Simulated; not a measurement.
# YCu3Ni: a trial structure relaxed

Where does YCu3Ni go from the start given, cubic perovskite type (Pm-3m, No. 221)?

Program: an electronic-structure code. Level of theory: DFT PBE, scalar-relativistic, plane waves, PAW. These are calculated values, not measurements.

## (1) The system as given

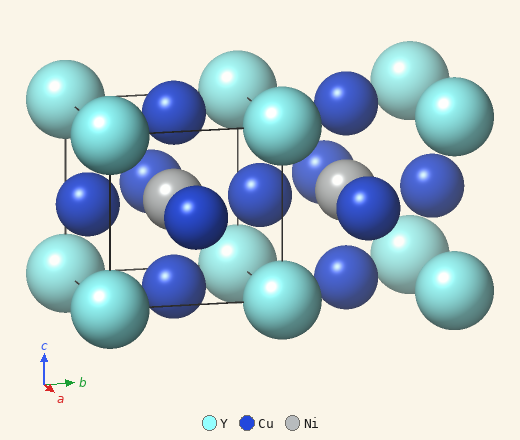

The starting structure, seen slightly off an axis (yttrium light teal, copper blue, nickel light grey). 1×2×1 cells are drawn. Atoms on the faces are drawn again on the opposite ones.

Structure file:

```
Y Cu Ni
1.0
     4.13854    0.00000    0.00000
     0.00000    4.13854    0.00000
     0.00000    0.00000    4.13854
Y Cu Ni
1 3 1
Direct
  0.00000 0.00000 0.00000
  0.00000 0.50000 0.50000
  0.50000 0.00000 0.50000
  0.50000 0.50000 0.00000
  0.50000 0.50000 0.50000
```

## (2) Quick check of gap, pressure and forces

input.yaml

```yaml
crystal:
  lattice:
    - [4.1385449394, 0.0, 0.0]
    - [0.0, 4.1385449394, 0.0]
    - [0.0, 0.0, 4.1385449394]
  atoms:
    - { symbol: "Y", position: [0.0, 0.0, 0.0] }
    - { symbol: Cu, position: [0.0, 0.5, 0.5] }
    - { symbol: Cu, position: [0.5, 0.0, 0.5] }
    - { symbol: Cu, position: [0.5, 0.5, 0.0] }
    - { symbol: Ni, position: [0.5, 0.5, 0.5], spin: 2.0 }
basis:
  ecutwfc: 420
kpoints:
  mp_grid: { grid: [4, 4, 4] }
hamiltonian:
  xc: pbe
scf:
  occupations: { method: gaussian, width: 0.1 }
  lower_state_search: "off"
output:
  forces: true
  stress: true
  eigenvalues: true
  populations: true
magnetization:
  spin_polarized: true
```

On the command line:

```console
$ dft run input.yaml --threads 1 --pin off --max-ram 2560MiB --backend cpu --events-out ev --progress --plain --runs-dir out
```

Output (excerpt; [...] marks lines left out):

```text
Warning: RAYON_NUM_THREADS=1 ignored (pool sized by the plan → 1); use --threads N
[...]
Pseudopotentials: kind: paw
Pseudopotential: Y, paw, valence charge 11, recommended cutoff 420 eV (normal), Y.paw
Pseudopotential: Cu, paw, valence charge 19, recommended cutoff 420 eV (normal), Cu.paw
Pseudopotential: Ni, paw, valence charge 18, recommended cutoff 420 eV (normal), Ni.paw
Functional definition: PBE
[...]
Crystal: 5 atoms, lattice volume = 70.883 Å³
Basis set: ecut = 420 eV, 1357 PW (Γ), exchange–correlation on 60×60×60 points (8 copies of the dense FFT grid, shifted against one another)
Bands: 53, of which v1, the nominal top of the filled ones, is band 43 counted from 1 (42 counted from 0)
Symmetry: 48 space group operations
Space group: Pm-3m (ITA 221), of the structure as read, at distance tolerance 4.1e-5 Å
[...]
WARN: the starting moments were not kept: the SCF closed with an absolute magnetisation of 1.1e-5 μB, where they sum to 2 μB in size (1 site). That is at most 0.1 of that sum. Measured as dr2_m measures the in/out step, that magnetisation stands 4.7e-11 eV from none, at or under the [...]
E sigma→0 (E₀):  -29561.509020 eV
Entropy (-TS):   -0.007568 eV (-1.514 meV/atom)
Fermi energy:    15.883173 eV
[...]
--- Forces (eV/Å), atoms counted from 1 ---
  atom   1  Y      0.00000000     0.00000000    -0.00000000
  atom   2  Cu     0.00000000     0.00000000    -0.00000000
  atom   3  Cu     0.00000000    -0.00000000     0.00000000
  atom   4  Cu     0.00000000    -0.00000000    -0.00000000
  atom   5  Ni     0.00000000    -0.00000000    -0.00000000
[...]
--- Stress (GPa, compression-positive) ---
       32.982628      -0.000000      -0.000000
       -0.000000      32.982628      -0.000000
       -0.000000      -0.000000      32.982628
  P = ⅓ Tr σ = 32.9826 GPa (329.826 kbar)
--- Band table (eV; the first three rows and the last of 20) ---
[...]
--- Löwdin populations: 5 sites ---
  site symbol       q [e]    m [muB]
     0      Y     11.0304     0.0000
     1     Cu     18.7800    -0.0000
     2     Cu     18.7800    -0.0000
     3     Cu     18.7800    -0.0000
     4     Ni     17.9745    -0.0000
  spilling = 0.007618 (of n_electrons = 86.000000)
```

Wall time 9.2 s (1 thread of Arm Neoverse V2, shared host); peak memory 0.39 GiB.

Site by site:

```
atom  Löwdin electrons
  Y1             11.03
 Cu2             18.78
 Cu3             18.78
 Cu4             18.78
 Ni5             17.97
```

The Löwdin counts miss 0.66 of the 86 electrons, which the atomic orbitals do not span, so they are no charges.

From the probe: pressure 33.0 GPa, largest force 0.00 eV/Å, gap on this mesh none (metal). With stress or forces this large, a rough relaxation on a coarse mesh goes ahead of the careful one.

(Part 1 of 3 ends here.)
